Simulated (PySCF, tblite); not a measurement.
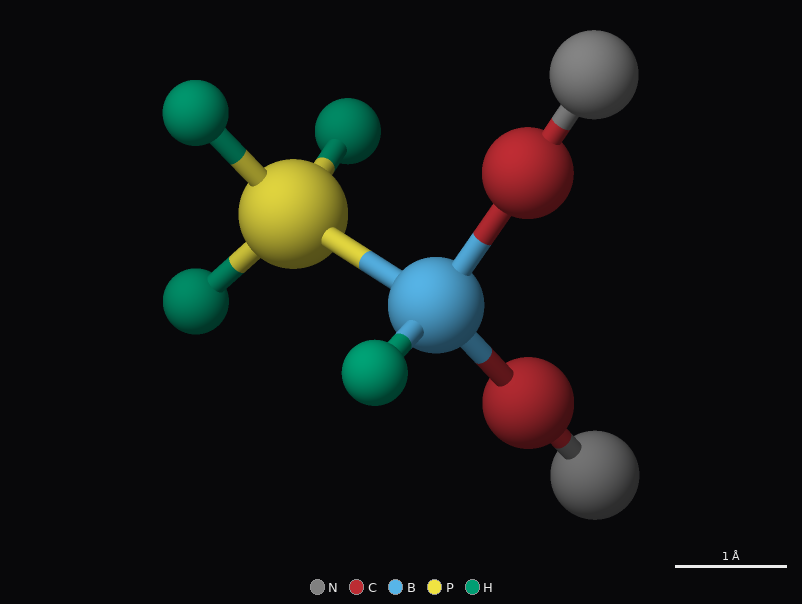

Every bond is drawn as one stick, whatever its order.

Computed geometry: GFN2-xTB optimisation. A GFN2-xTB frequency run at this geometry shows a minimum.

Describe the molecule.

Formula C2H4BN2P. As SMILES it reads `N#C[BH-]([PH3+])C#N`. It has no ring. Among its groups: nitrile, B–H bond. This geometry has Cs symmetry. Coordination: 2 C linear; 1 B tetrahedral; 1 P tetrahedral.

The parts below concern this one geometry. Atoms keep their numbers from picture to picture.

Geometry

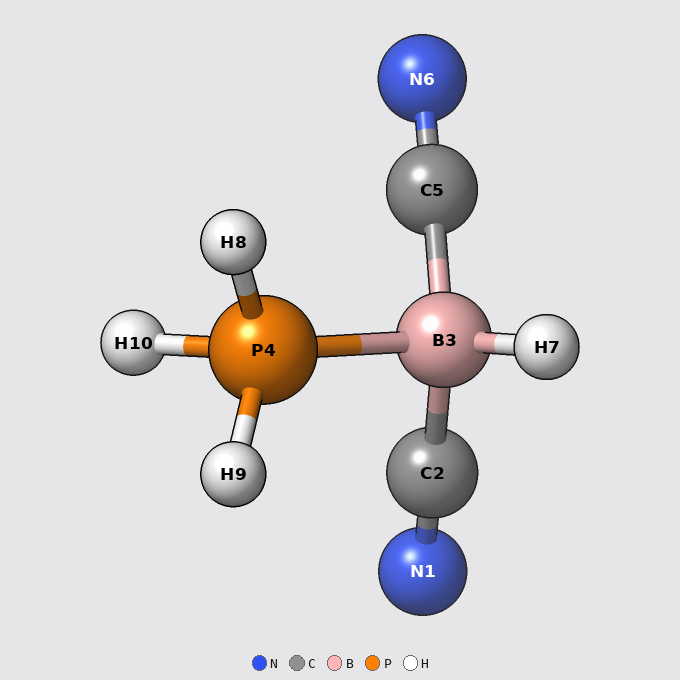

A GFN2-xTB frequency run at this geometry shows a minimum.

Give the bond lengths.

```json
{"bond": "N1–C2", "length (Å)": "1.147", "order": "triple"}
{"bond": "C2–B3", "length (Å)": "1.555", "order": "single"}
{"bond": "B3–P4", "length (Å)": "1.923", "order": "single"}
{"bond": "B3–C5", "length (Å)": "1.555", "order": "single"}
{"bond": "B3–H7", "length (Å)": "1.190", "order": "single"}
{"bond": "P4–H8", "length (Å)": "1.382", "order": "single"}
{"bond": "P4–H9", "length (Å)": "1.382", "order": "single"}
{"bond": "P4–H10", "length (Å)": "1.380", "order": "single"}
{"bond": "C5–N6", "length (Å)": "1.147", "order": "triple"}
```

Dipole moment

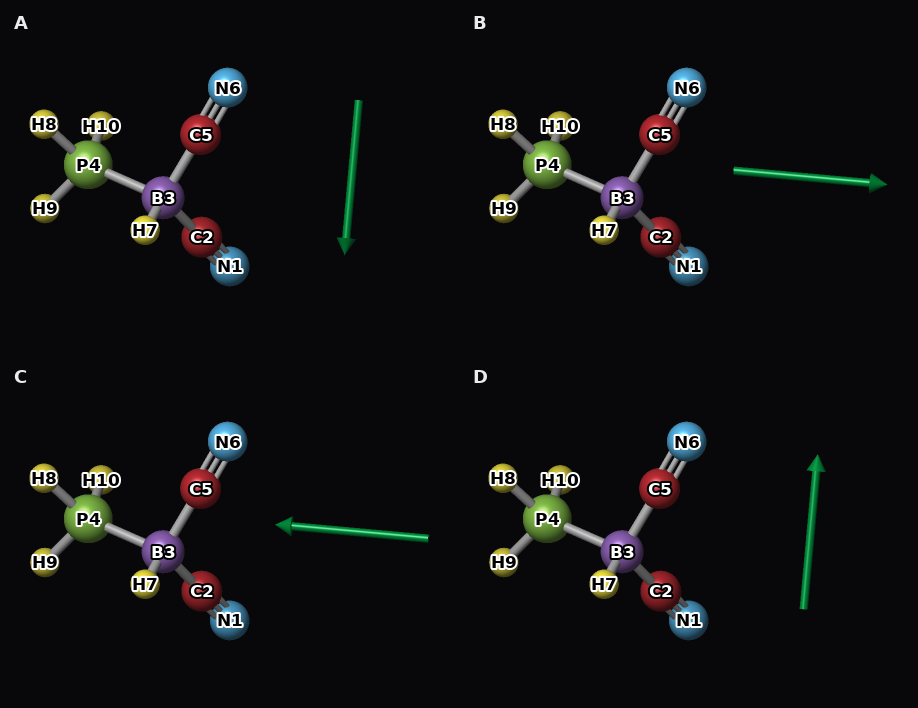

The same molecule four times, each with an arrow. A GFN2-xTB frequency run at this geometry shows a minimum. Method: PBE0/pcSseg-1, gas phase (PySCF 2.14.0).

Which arrow points along the dipole moment, from the negative to the positive end?

Answer. C. The dipole moment is 7.80 D; it points from the side of N1, N6 to the side of H8, H9 (the outermost atoms at the two ends).

Charges

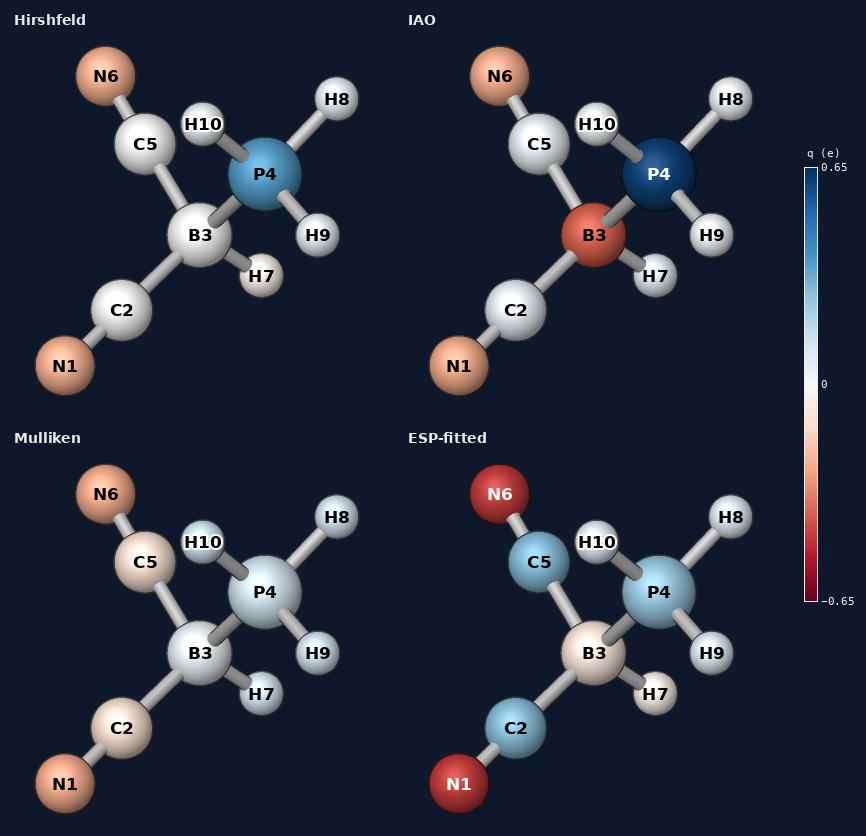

Atomic charges of one calculation by 4 schemes, on one colour scale. A GFN2-xTB frequency run at this geometry shows a minimum. Level of theory: PBE0/pcSseg-1 (PySCF 2.14.0).

Which scheme gives the most polar picture (largest mean size of the charges)?

Answer. The ESP-fitted charges are the largest in size here, and the Hirshfeld charges the smallest.

On which atom do the schemes disagree most?

Answer. On P4 (from 0.12 to 0.61 e).

List the charges (e), one line for each set of equivalent atoms.

| atom | Hirshfeld | IAO | Mulliken | ESP-fitted |
| --- | --- | --- | --- | --- |
| N1, N6 | −0.23 | −0.23 | −0.24 | −0.45 |
| C2, C5 | 0.00 | 0.04 | −0.09 | 0.27 |
| B3 | 0.00 | −0.39 | 0.04 | −0.07 |
| P4 | 0.36 | 0.61 | 0.12 | 0.24 |
| H7 | −0.04 | 0.07 | 0.12 | −0.04 |
| H8, H9 | 0.05 | 0.03 | 0.12 | 0.08 |
| H10 | 0.05 | 0.03 | 0.13 | 0.08 |

NMR shielding

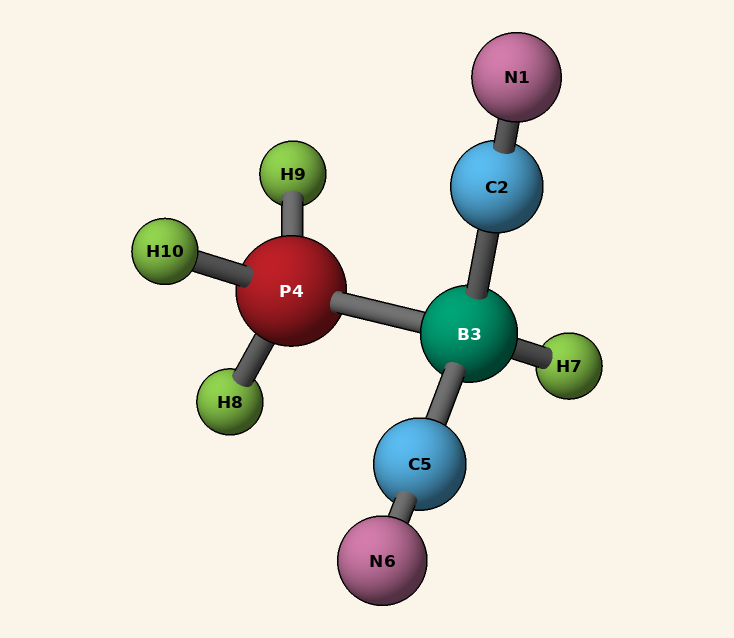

A GFN2-xTB frequency run at this geometry shows a minimum. Properties computed with GIAO PBE0/pcSseg-1 NMR shielding, non-relativistic, gas phase (PySCF 2.14.0). Principal shieldings σ11 ≤ σ22 ≤ σ33, span Ω = σ33 − σ11, skew κ = 3(σiso − σ22)/Ω.

Give the shielding tensors of the P atoms.

| atom | σ11 | σ22 | σ33 | σiso | Ω | κ |
| --- | --- | --- | --- | --- | --- | --- |
| P4 | 448.6 | 462.0 | 532.2 | 480.9 | 83.6 | 0.68 |

Shieldings and span in ppm.

Mulliken values depend strongly on the basis set and can even reverse the polarity of a bond. The geometry is semi-empirical. Around B, P such bond lengths and angles can be off by a tenth of an ångström or more and by several degrees, and values that hang on the shape move with them.

Wall-clock, with 10 atoms in the input: PBE0/pcSseg-1 NMR shielding in PySCF, 32 s, on one thread of Intel Xeon at 2.5 GHz. Time covers all that its run computed. The hosts were shared with other jobs.
